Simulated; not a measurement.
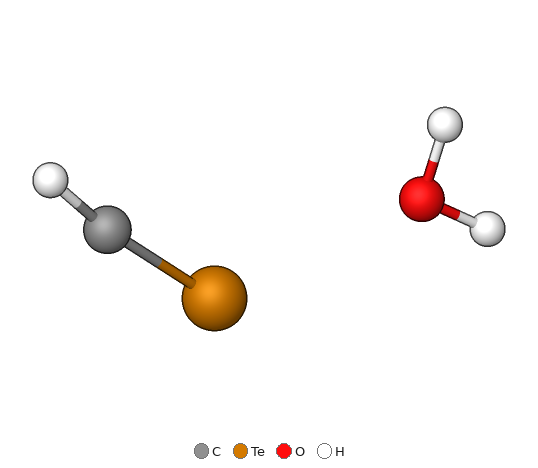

Ball-and-stick drawing of a structure.

The species has charge +1 and is a spin singlet. The computed structure is the end point of a PBE0-D4/def2-TZVP optimisation. No frequency run is at hand to confirm it as a minimum.

Description:

The species is CH₃OTe⁺. Judged by distances it falls into 2 fragments: CHTe, H2O. All atoms lie on one plane. Coordination: 1 C linear; 1 O bent.

The PBE0-D4/def2-TZVP run behind this (6 atoms in its input) took 14 s of wall time on 2 threads of Intel Xeon 6975P-C. The host was shared, and the program was a development build.
